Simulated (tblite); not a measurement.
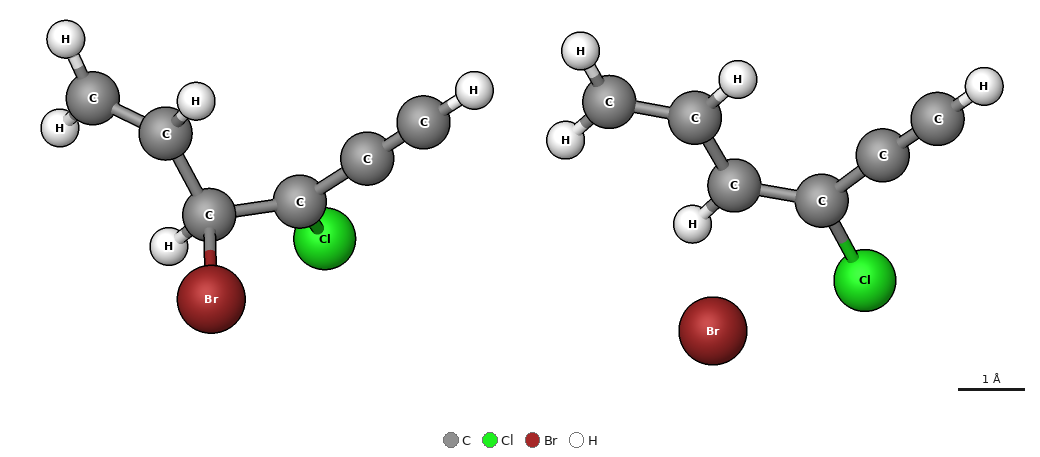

Two geometries of C$_{6}$H$_{5}$BrCl (multiplicity 2), drawn at one scale. One is the start of a relaxation, the other its converged end. A ball-and-stick model, seen at a tilt.

These are results of GFN2-xTB geometry optimisation, gas phase (tblite 0.8.0), not measurements. 

Which geometry has the lower energy?

Answer. The right one is the relaxed one. The Cl atom moves most after the best rigid fit: 0.87 Å. Largest moves by element: Cl 0.87 Å, C 0.70 Å, H 0.68 Å, Br 0.56 Å. Among the contacts that change: Br–C 1.971 → 3.039 Å, Br–C 2.808 → 3.514 Å, Br–C 2.825 → 3.318 Å, C–C 1.486 → 1.360 Å. Bonds break, among them: Br–C (1.97 → 3.04 Å). Among the angles between lasting bonds that change: C–C–C 114.5° → 123.3°, C–C–H 111.3° → 118.9°, C–C–H 110.8° → 117.8°. After 93 geometry steps the energy has fallen by 39.5 kJ/mol.

The GFN2-xTB geometry optimisation behind this (13 atoms in its input) took 0.66 s of wall time on one thread of Arm Neoverse V2, with a peak memory of 0.18 GiB. The host was shared with other jobs, which can slow a run.
